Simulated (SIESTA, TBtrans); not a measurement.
# Transport through 5 atomic layers of GaSb(001), Sb-terminated, between W(100) leads (relaxed at zero bias, lead layers held)

A study of how the conductance of 5 atomic layers of GaSb(001), Sb-terminated, between W(100) leads (relaxed at zero bias, lead layers held) changes with the level of theory. The current runs along the third cell vector; the first and last atoms are layers of the leads.

Main program and level: SIESTA 5.4.2 and TBtrans 5.4.2; PBE, numerical atomic orbitals (DZP), PseudoDojo norm-conserving files converted to PSML; other levels are named step by step, in the first sound run; inputs show where later runs differ.

**1. The structure**

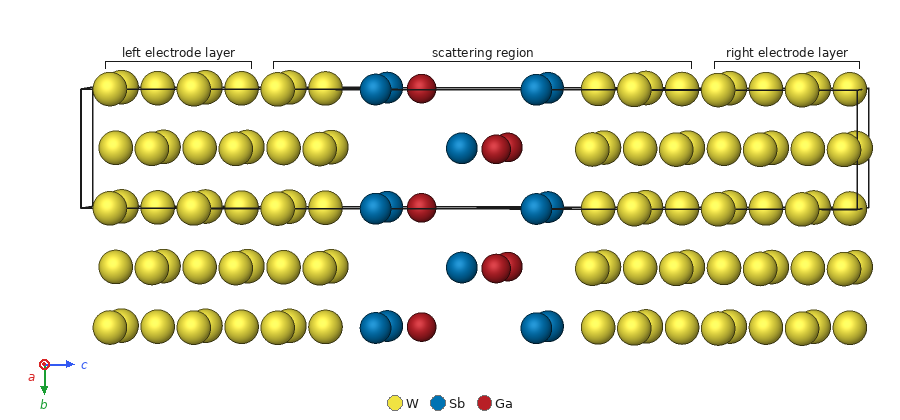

Start, viewed from the side, with the c axis across the page; tungsten yellow, antimony blue, gallium red. 1×2×1 cells are drawn. Some periodic images of atoms are drawn too.

The cell holds 31 atoms: 26 W, 3 Sb and 2 Ga. Cell: a = 4.497 Å, b = 4.497 Å, c = 29.413 Å, α = 90.0°, β = 90.0°, γ = 90.0°. Regions: left electrode layer, 8 atoms (8 W); scattering region, 15 atoms (10 W, 3 Sb and 2 Ga); right electrode layer, 8 atoms (8 W). The structure's axis is c.

**2. Relaxation with the leads held**

The cell was put together by a script, and a conductance hangs on how the channel binds, so the channel relaxes first, in a cell of fixed length. The input lists the atoms that are held; the electrode layers are among them, since they must match the electrode run.

Contents of RELAX.fdf:

```
SystemLabel RELAX
NumberOfAtoms 31
NumberOfSpecies 3
%block ChemicalSpeciesLabel
  1 74 W
  2 51 Sb
  3 31 Ga
%endblock ChemicalSpeciesLabel
LatticeConstant 1.0 Ang
%block LatticeVectors
  4.497199 0.000000 0.000000
  0.000000 4.497199 0.000000
  0.000000 0.000000 29.412821
%endblock LatticeVectors
AtomicCoordinatesFormat Ang
%block AtomicCoordinatesAndAtomicSpecies
  0.000000 0.000000 0.795000 1
  2.248600 2.248600 0.795000 1
  2.248600 0.000000 2.385000 1
  0.000000 2.248600 2.385000 1
  0.000000 0.000000 3.975000 1
  2.248600 2.248600 3.975000 1
  2.248600 0.000000 5.565000 1
  0.000000 2.248600 5.565000 1
  0.000000 0.000000 7.155000 1
  2.248600 2.248600 7.155000 1
  2.248600 0.000000 8.745000 1
  0.000000 2.248600 8.745000 1
  0.000000 0.000000 10.864410 2
  2.248600 0.000000 12.387910 3
  2.248600 2.248600 13.911410 2
  0.000000 2.248600 15.434910 3
  0.000000 0.000000 16.958410 2
  2.248600 0.000000 19.077821 1
  0.000000 2.248600 19.077821 1
  0.000000 0.000000 20.667821 1
  2.248600 2.248600 20.667821 1
  2.248600 0.000000 22.257821 1
  0.000000 2.248600 22.257821 1
  0.000000 0.000000 23.847821 1
  2.248600 2.248600 23.847821 1
  2.248600 0.000000 25.437821 1
  0.000000 2.248600 25.437821 1
  0.000000 0.000000 27.027821 1
  2.248600 2.248600 27.027821 1
  2.248600 0.000000 28.617821 1
  0.000000 2.248600 28.617821 1
%endblock AtomicCoordinatesAndAtomicSpecies
XC.Functional GGA
XC.Authors PBE
PAO.BasisSize DZP
PAO.EnergyShift 0.01 Ry
PAO.SplitNorm 0.15
Mesh.Cutoff 200 Ry
ElectronicTemperature 1200 K
Spin non-polarized
MaxSCFIterations 100
SCF.MustConverge false
SCF.DM.Tolerance 0.001
SCF.H.Tolerance 0.01 eV
SCF.Mixer.Method Pulay
SCF.Mixer.Weight 0.1
SCF.Mixer.History 8
WriteMullikenPop 1
%block kgrid.MonkhorstPack
  3 0 0 0.0
  0 3 0 0.0
  0 0 1 0.0
%endblock kgrid.MonkhorstPack
MD.TypeOfRun Broyden
MD.Steps 14
MD.MaxForceTol 0.1 eV/Ang
MD.MaxDispl 0.15 Ang
Geometry.Must.Converge false
WriteForces true
WriteMDXmol true
%block Geometry.Constraints
  atom [1 -- 8]
  atom [24 -- 31]
%endblock Geometry.Constraints
```

Command:

```
$ OMP_NUM_THREADS=1 mpirun -n 4 siesta RELAX.fdf > relax.out
```

Output:

```text
[set-up: chosen lines alone; mixer, timer, moment and ruler lines and repeats of a warning are left out throughout]
                           *  WELCOME TO SIESTA  *
reinit: Reading from file RELAX.fdf
reinit: System Label: RELAX
Semicore shell(s) with  8 electrons included in the valence for W
Semicore shell(s) with 10 electrons included in the valence for Sb
Semicore shell(s) with 10 electrons included in the valence for Ga
%block PAO.Basis                 # Define Basis set
# WARNING: This information might be incomplete!
W                     5                    # Species label, number of l-shells
 n=5   0   1                         # n, l, Nzeta
   2.777
   1.000
 n=6   0   2                         # n, l, Nzeta
   6.681      4.937
   1.000      1.000
 n=5   1   1                         # n, l, Nzeta
   3.293
   1.000
 n=6   1   1                         # n, l, Nzeta
   6.681
   1.000
 n=5   2   2                         # n, l, Nzeta
   5.647      3.913
   1.000      1.000
Sb                    4                    # Species label, number of l-shells
 n=5   0   2                         # n, l, Nzeta
   5.307      3.824
   1.000      1.000
 n=5   1   2                         # n, l, Nzeta
   6.817      4.987
   1.000      1.000
 n=4   2   1                         # n, l, Nzeta
   3.101
   1.000
 n=5   2   1                         # n, l, Nzeta
   6.817
   1.000
Ga                    4                    # Species label, number of l-shells
 n=4   0   2                         # n, l, Nzeta
   5.761      4.135
   1.000      1.000
 n=4   1   2                         # n, l, Nzeta
   7.969      5.866
   1.000      1.000
 n=3   2   1                         # n, l, Nzeta
   3.094
   1.000
 n=4   2   1                         # n, l, Nzeta
   7.969
   1.000
%endblock PAO.Basis
siesta: System type = bulk
initatomlists: Number of atoms, orbitals, and projectors:     31   584   922
redata: Spin configuration                          = none
redata: Mesh Cutoff                                 =   200.0000 Ry
redata: Max. number of SCF Iter                     =      100
Total number of electrons:   435.000000
siesta: k-grid: Number of k-points = 5
  [ 1 -- 8 ]
  [ 24 -- 31 ]
                        Begin Broyden opt. move =      0
Attempting to read DM from file... Failed...
InitMesh: MESH = 40 x 40 x 256 = 409600
InitMesh: Mesh cutoff (required, used) =   200.000   209.367 Ry
[...]
iscf     Eharris(eV)        E_KS(eV)     FreeEng(eV)     dDmax    Ef(eV) dHmax(eV)
   scf:    1   -64932.441471   -65134.396032   -65134.885648  1.056367 -2.348747 44.749649
   scf:    2   -41920.704439   -57834.660192   -57835.464019  1.513857 -3.035460464.581588
   scf:    3   -64057.116449   -65153.854323   -65154.289805  1.602941 -2.731293 44.201346
   scf:    4   -65215.777965   -65194.340487   -65194.816298  0.127599 -2.677444 23.513784
   scf:    5   -65216.359747   -65207.365710   -65207.905713  0.062411 -2.728827 14.119568
   scf:    6   -65155.071711   -65199.893486   -65200.624104  0.205637 -3.079928 22.968668
   scf:    7   -65217.295087   -65212.459111   -65213.122497  0.052873 -3.176940 13.040790
   scf:    8   -65219.263759   -65217.818439   -65218.448555  0.034403 -3.237796  3.480102
   scf:    9   -65217.697153   -65218.215478   -65218.850934  0.028957 -3.242586  1.641330
   scf:   10   -65218.114868   -65218.269187   -65218.910856  0.008921 -3.252283  1.425302
   scf:   11   -65218.267373   -65218.326767   -65218.959504  0.011508 -3.263135  0.642195
   scf:   12   -65218.298249   -65218.334994   -65218.972123  0.004079 -3.267835  0.572197
[... 130 or more further cycles, with the geometry moves between them ...]
   scf:   10   -65219.421952   -65219.421740   -65220.001122  0.000161 -3.241585  0.011442
   scf:   11   -65219.421811   -65219.421778   -65220.001129  0.000071 -3.241694  0.002282
SCF Convergence by DM+H criterion
max |DM_out - DM_in|         :     0.0000705963
max |H_out - H_in|      (eV) :     0.0022817054
SCF cycle converged after 11 iterations
[...]
siesta: E_KS(eV) =           -65219.4218
[...]
Max    0.104464    constrained
[...]
Begin Broyden opt. move =     12
[...]
InitMesh: MESH = 40 x 40 x 256 = 409600
InitMesh: Mesh cutoff (required, used) =   200.000   209.367 Ry
[...]
iscf     Eharris(eV)        E_KS(eV)     FreeEng(eV)     dDmax    Ef(eV) dHmax(eV)
   scf:    1   -65213.777210   -65217.588253   -65218.142589  0.023921 -3.248549  7.120346
   scf:    2    49026.594003   -27224.625322   -27225.282974  2.835612 -4.842601**********
   scf:    3   -65293.652759   -65215.609936   -65216.206900  2.832126 -3.240176 10.714168
   scf:    4   -65218.727744   -65219.220146   -65219.794595  0.037666 -3.241712  2.038472
   scf:    5   -65219.323171   -65219.331381   -65219.907318  0.009964 -3.240418  1.594063
   scf:    6   -65219.409788   -65219.380736   -65219.957644  0.003018 -3.240800  1.183522
   scf:    7   -65219.419779   -65219.402540   -65219.980153  0.001204 -3.241446  0.842004
   scf:    8   -65219.428619   -65219.420057   -65219.999392  0.001313 -3.241574  0.302006
   scf:    9   -65219.419214   -65219.421666   -65220.002127  0.001006 -3.241914  0.060959
   scf:   10   -65219.422200   -65219.421982   -65220.002258  0.000209 -3.242018  0.009834
SCF Convergence by DM+H criterion
max |DM_out - DM_in|         :     0.0002093155
max |H_out - H_in|      (eV) :     0.0098340779
SCF cycle converged after 10 iterations
[...]
siesta: E_KS(eV) =           -65219.4220
[...]
Max    0.041659    constrained
[...]
outcoor: Relaxed atomic coordinates (Ang):
[...]
siesta: Final energy (eV):
siesta:  Band Struct. =  -13018.668118
siesta:       Kinetic =   22072.464151
siesta:       Hartree =   46693.657018
siesta:         Edftu =       0.000000
siesta:       Eso     =       0.000000
siesta:    Ext. field =       0.000000
siesta:         Exch. =  -13744.173281
siesta:         Corr. =    -957.150991
siesta:     Bulk bias =       0.000000
siesta:   Exch.-corr. =  -14701.324272
siesta:  Ion-electron = -118562.472242
siesta:       Ion-ion =    -721.746637
siesta:       Ekinion =       0.000000
siesta: D3 dispersion =       0.000000
siesta:         Total =  -65219.421982
siesta:         Fermi =      -3.242018
siesta: Atomic forces (eV/Ang):
siesta:      1    0.000008    0.000009    0.055335
siesta:      2   -0.000008   -0.000008    0.102043
siesta:      3   -0.000007    0.000008   -0.097498
siesta:      4    0.000009   -0.000009   -0.114955
siesta:      5    0.000007    0.000009    0.319219
siesta:      6   -0.000007   -0.000006    0.375174
siesta:      7   -0.000014    0.000006   -0.244238
siesta:      8    0.000002   -0.000004   -0.168864
siesta:      9   -0.000006    0.000000    0.002050
siesta:     10    0.000006    0.000000    0.011852
siesta:     11    0.000006    0.000001   -0.018608
siesta:     12   -0.000002   -0.000001    0.001911
siesta:     13    0.000007   -0.000000    0.041659
siesta:     14   -0.000008   -0.000000    0.006189
siesta:     15    0.000001    0.000000   -0.003174
siesta:     16   -0.000002   -0.000002   -0.002267
siesta:     17   -0.000001   -0.000003   -0.006411
siesta:     18   -0.000001   -0.000016    0.008779
siesta:     19   -0.000005   -0.000010    0.029335
siesta:     20   -0.000014   -0.000005    0.004518
siesta:     21   -0.000003   -0.000072   -0.001246
siesta:     22    0.000049    0.000260    0.007006
siesta:     23    0.000032   -0.000001    0.002707
siesta:     24   -0.000009   -0.000036   -0.193611
siesta:     25   -0.000028   -0.000098   -0.258191
siesta:     26   -0.000010    0.000001    0.191176
siesta:     27    0.000006   -0.000017    0.187103
siesta:     28    0.000009    0.000011   -0.077094
siesta:     29   -0.000007   -0.000009   -0.120909
siesta:     30   -0.000007    0.000010   -0.010097
siesta:     31    0.000008   -0.000006    0.006468
siesta: ----------------------------------------
siesta:    Tot    0.000013    0.000014    0.035360
[...]
WARNING: BASIS_ENTHALPY and BASIS_HARRIS_ENTHALPY files are deprecated. They will be removed in future releases.
[...]
Mulliken Atomic Populations:
Atom #   charge [q] valence [e]  Species
     1    -0.003398   14.003398  W
     2    -0.005744   14.005744  W
     3     0.002134   13.997866  W
     4     0.003445   13.996555  W
     5    -0.009845   14.009845  W
     6    -0.017381   14.017381  W
     7     0.007712   13.992288  W
     8     0.011843   13.988157  W
     9    -0.054296   14.054296  W
    10    -0.140534   14.140534  W
    11     0.204595   13.795405  W
    12     0.263589   13.736411  W
    13    -0.148920   15.148920  Sb
    14    -0.408771   13.408771  Ga
    15     0.589809   14.410191  Sb
    16    -0.408432   13.408432  Ga
    17    -0.144426   15.144426  Sb
    18     0.260259   13.739741  W
    19     0.201723   13.798277  W
    20    -0.051192   14.051192  W
    21    -0.138072   14.138072  W
    22     0.010571   13.989429  W
    23     0.006669   13.993331  W
    24    -0.012738   14.012738  W
    25    -0.020387   14.020387  W
    26     0.005284   13.994716  W
    27     0.004382   13.995618  W
    28    -0.003135   14.003135  W
    29    -0.005472   14.005472  W
    30     0.000281   13.999719  W
    31     0.000446   13.999554  W
--------------------
 Total     0.000000
[...]
Job completed
Job completed
```

Wall time 7.5 min (4 MPI ranks of Intel Xeon Platinum 8375C at 2.90GHz (Ice Lake), shared host); peak memory 1.2 GiB.

The steps of the relaxation:

| step | energy less that of the first step (eV) |
| --- | --- |
| 1 | 0.0000 |
| 2 | -0.2469 |
| 3 | -0.7627 |
| 4 | -0.9569 |
| 5 | -0.9697 |
| 6 | -1.0521 |
| 7 | -0.9425 |
| 8 | -1.0648 |
| 9 | -1.0492 |
| 10 | -1.0674 |
| 11 | -1.0685 |
| 12 | -1.0696 |

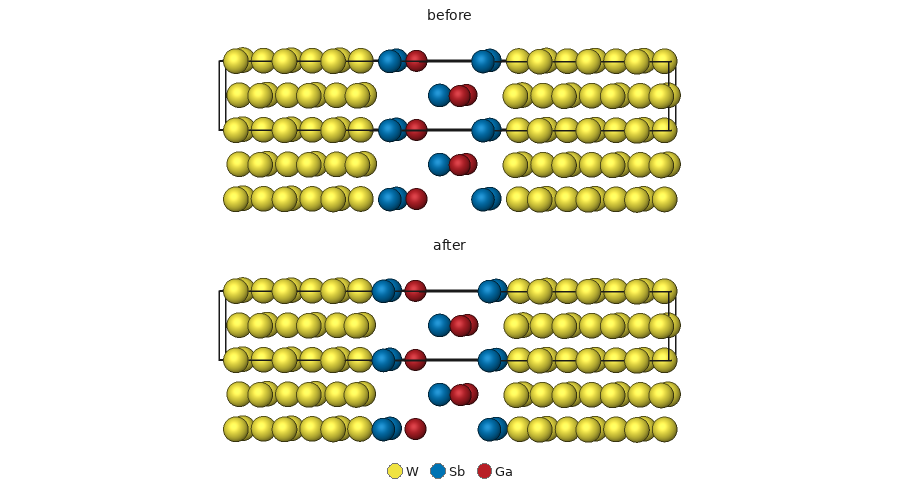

Before and after, at one scale.

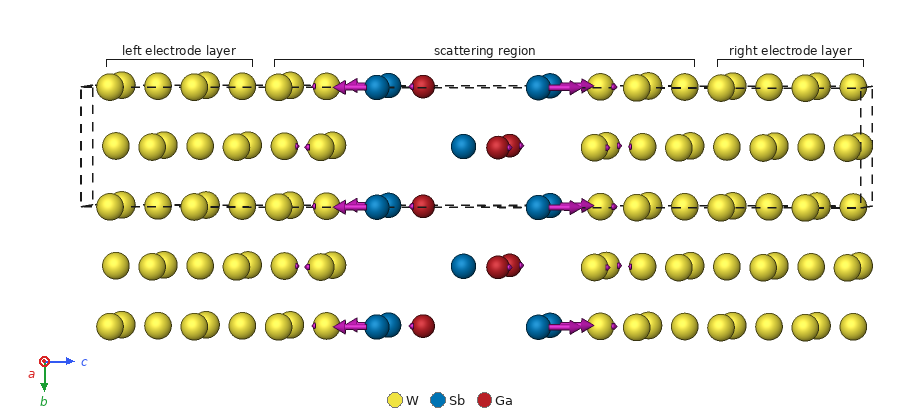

Displacements in the relaxation, exaggerated; the longest in the cell stands for 0.42 Å. 1×2×1 cells are drawn. Some periodic images of atoms are drawn too.

The atoms that moved most (Å):

| atom | dx | dy | dz | length |
| --- | --- | --- | --- | --- |
| Sb17 | 0.000 | 0.000 | 0.421 | 0.421 |
| Sb13 | 0.000 | 0.000 | -0.420 | 0.420 |
| W18 | 0.000 | 0.000 | 0.075 | 0.075 |
| W12 | 0.000 | 0.000 | -0.068 | 0.068 |
| Ga14 | 0.000 | 0.000 | -0.065 | 0.065 |
| Ga16 | 0.000 | 0.000 | 0.062 | 0.062 |
| W19 | 0.000 | 0.000 | 0.059 | 0.059 |
| W10 | 0.000 | 0.000 | 0.050 | 0.050 |

Final coordinates:

```xyz
31
Lattice="4.4972 0.0000 0.0000 0.0000 4.4972 0.0000 0.0000 0.0000 29.4128" Properties=species:S:1:pos:R:3 pbc="T T T"
W     0.0000    0.0000    0.7950
W     2.2486    2.2486    0.7950
W     2.2486    0.0000    2.3850
W     0.0000    2.2486    2.3850
W     0.0000    0.0000    3.9750
W     2.2486    2.2486    3.9750
W     2.2486    0.0000    5.5650
W     0.0000    2.2486    5.5650
W     0.0000    0.0000    7.1516
W     2.2486    2.2486    7.2054
W     2.2486    0.0000    8.6958
W     0.0000    2.2486    8.6770
Sb    0.0000    0.0000   10.4446
Ga    2.2486    0.0000   12.3230
Sb    2.2486    2.2486   13.9107
Ga    0.0000    2.2486   15.4973
Sb    0.0000    0.0000   17.3795
W     2.2486    0.0000   19.1524
W     0.0000    2.2486   19.1368
W     0.0000    0.0000   20.6784
W     2.2486    2.2486   20.6248
W     2.2486    0.0000   22.2705
W     0.0000    2.2486   22.2755
W     0.0000    0.0000   23.8478
W     2.2486    2.2486   23.8478
W     2.2486    0.0000   25.4378
W     0.0000    2.2486   25.4378
W     0.0000    0.0000   27.0278
W     2.2486    2.2486   27.0278
W     2.2486    0.0000   28.6178
W     0.0000    2.2486   28.6178
```

Numbers from this step:

- free energy: -65220.0023 eV
- Fermi energy: -3.242 eV
- orbitals: 584
- largest force component on a free atom: 0.04166 eV/Å
- geometry steps: 13

The path lists 12 of the run's 13 geometries; the energy of the last one is missing from the table. From the first geometry to the last the energy changes by -1.07 eV.

[end of part 1 of 3]

[Logs are printed without paths, hosts, clocks, repeated set-up lines and the standing remarks that a program may print on its own settings, such as how far it seeks lower states.]

[Hosts, paths, dates, database ids (printed as entryN), source tags and the programs' standing remarks are cut or masked in the printed files.]

[The hand estimate by Mott's formula is printed only where it lies within 25 % of the full integral.]
